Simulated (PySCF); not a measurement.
# Spin–spin coupling calculation, with input and output: C$_{3}$H$_{12}$OSi$_{2}$

- system: C$_{3}$H$_{12}$OSi$_{2}$, SMILES CC(C)[SiH2]O[SiH3]
- method: OPBE/IGLO-II indirect spin-spin coupling, non-relativistic, gas phase (PySCF 2.14.0)

The run did not end well. The geometry comes from this level: GFN2-xTB.

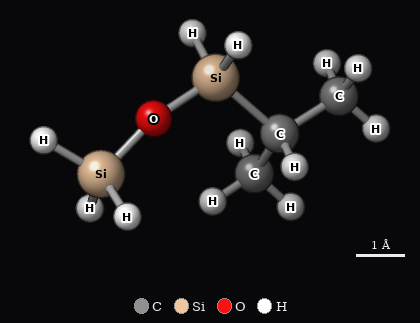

Fig. 1: The structure as given in the input (ball-and-stick view, seen at a tilt). Bond lengths as drawn: C–C 1.53 Å, C–H 1.09 to 1.10 Å, C–Si 1.91 Å, H–Si 1.46 Å and O–Si 1.62 Å.

**The input**
```
{"job": {"kind": "j", "xc": "OPBE", "basis": "IGLO-II", "scf": {"max_cycle": 5, "damp": 2.0}}, "charge": 0, "multiplicity": 1}
C     -0.808774     1.408010    -0.605714
C     -1.024615    -0.023380    -0.115460
C     -2.421090    -0.504833    -0.501655
Si     0.317301    -1.208294    -0.774493
O      1.787252    -0.680028    -0.344268
Si     3.046018     0.177196     0.200487
H     -1.556836     2.079033    -0.183246
H      0.175750     1.768542    -0.315114
H     -0.885500     1.456366    -1.690515
H     -0.972012    -0.006721     0.980153
H     -2.596851    -1.514374    -0.137307
H     -3.185285     0.149830    -0.084007
H     -2.536369    -0.511992    -1.583502
H      0.188023    -2.537153    -0.174708
H      0.322662    -1.246757    -2.237790
H      2.973044     0.174325     1.660771
H      2.938617     1.537538    -0.328603
H      4.229906    -0.510988    -0.306207
```

The first line tells a small driver script what to run in PySCF; the rest is the geometry in Å.

Hardware: 1 CPU thread, shared host.

Launch command:
```bash
OMP_NUM_THREADS=1 python <driver script> task.json out
```

**Output**
```
damping 2.00 in the first 6 cycles
final grid: 133152 points
cycle   1  E = -775.4816995947  dE =  2.593e-01  |g| = 9.603e-01  |ddm| = 3.055e+00
cycle   2  E = -773.8722536490  dE =  1.609e+00  |g| = 3.144e+00  |ddm| = 1.124e+00
cycle   3  E = -751.2183959361  dE =  2.265e+01  |g| = 1.026e+01  |ddm| = 5.780e+00
cycle   4  E = -595.5387690074  dE =  1.557e+02  |g| = 2.556e+01  |ddm| = 1.171e+01
cycle   5  E = -225.9489780652  dE =  3.696e+02  |g| = 5.428e+01  |ddm| = 1.804e+01
SCF not converged, last energy = -225.9489780652
```

**Outcome**

```tsv
quantity	value
outcome	not converged
total energy	−225.948978 hartree
HOMO	−338.62 eV
LUMO	−337.26 eV
dipole moment	295.57 D
wall time	11 s
peak memory	0.65 GiB
```

**What went wrong**

Some settings of this run were drawn to be unusual or wrong. The run did not converge. At least one of its steps failed, so the values that rest on that step are not results.

Hardware: one thread of Arm Neoverse V2. The machine was shared with other jobs.
